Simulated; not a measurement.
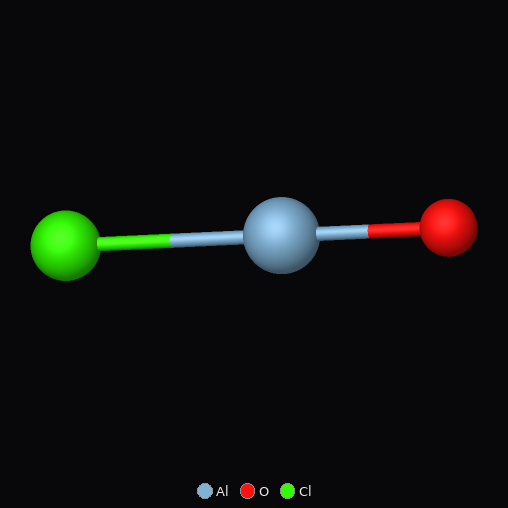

Sticks follow a distance rule. Harmonic vibrations computed with RKS PBE0-D4/def2-TZVP at a stationary point of the same level.

> Minimum or transition state?

A minimum: no imaginary frequency, and the lowest mode lies at 180 cm⁻¹.

> List the wavenumbers.

4 modes: 180, 180, 494, 1136 cm⁻¹.

Cost: the PBE0-D4/def2-TZVP vibrational analysis behind this (3 atoms in its input) took 10 s (wall time) on 4 threads of Arm Neoverse V1. The host was shared, and the program was a development build.
